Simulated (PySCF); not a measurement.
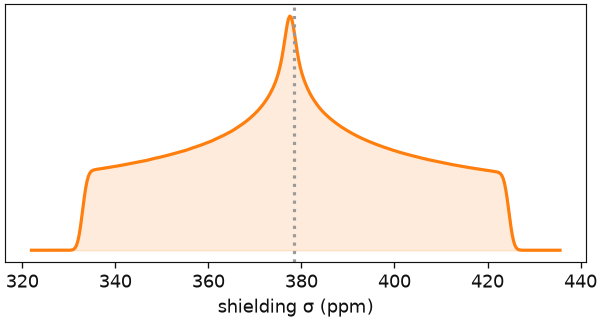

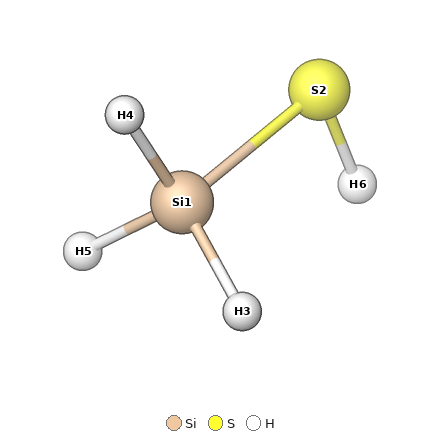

Static powder pattern (²⁹Si) from GIAO shielding tensors of SiH₄S (H3Si(SH)), SMILES [SiH3]S, WP04/pcSseg-2 (IEF-PCM chloroform), PySCF, at a PBE0-D3(BJ)/def2-TZVP geometry (no frequency check); absolute shielding, one fixed geometry of the isolated molecule without any motion, no dipolar terms. The dotted line is the isotropic value; skew is 3(σiso − σ22)/span.

The pattern belongs to Si1. Give the principal values, span and skew.

Answer. Si1: σ11, σ22, σ33 = 333, 378, 425 ppm, isotropic 378, span 92 ppm, skew 0.03.

The WP04/pcSseg-2 NMR shielding run behind this (6 atoms in its input) took 8.2 s of wall time on one thread of Arm Neoverse N1, with a peak memory of 0.55 GiB. The host was shared with other jobs.
